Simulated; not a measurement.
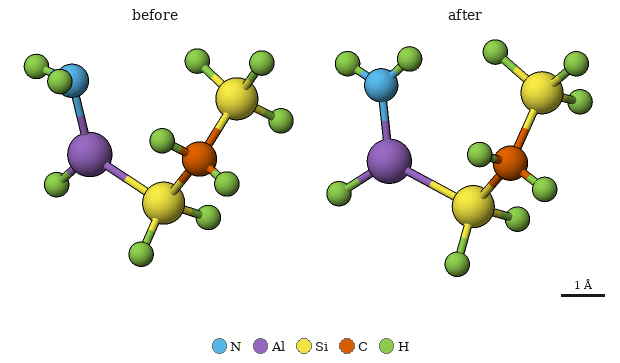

The structure of CH10AlNSi2 before (left) and after (right) a relaxation, at one scale.

A ball-and-stick model, seen at a tilt.

The run prepares the start of a later molecular dynamics calculation, from a guessed geometry.

Computed with an electronic-structure code, RKS PBE-D4/6-31G. Settings: no spin polarisation; force threshold 0.02 eV/Å; at most 40 steps.

> Summarise the run.

The largest move after the best rigid fit is that of an H atom, 1.41 Å. By element the largest moves are H 1.41 Å, N 0.41 Å, Al 0.30 Å, Si 0.29 Å, C 0.11 Å. Among the contacts that change: Al–Si 2.335 → 2.467 Å, H–Si 1.444 → 1.525 Å, Al–N 1.888 → 1.808 Å, H–N 1.093 → 1.021 Å. Bond angles that change, for instance: Al–N–H 106.2° → 123.5°, Al–N–H 110.4° → 124.5°, N–Al–H 122.7° → 115.2°. Among other motions, groups turn about Al–Si by about 25°. The energy falls by 26.4 kcal/mol in 22 accepted moves (26 points after the start). The largest force component goes from 2.8 to 0.016 eV/Å. The line search rejected the trial steps at points 5, 16, 22, 24 of the run, counted from 0. The forces were under the threshold at step 23 (counted from 0), but the run went on from there. Cost: 2.4 min on 1 thread of Arm Neoverse V1, with other jobs on the host, peak memory 0.16 GiB.

Limits of the set-up: the basis has no polarisation functions, which atoms past neon need.
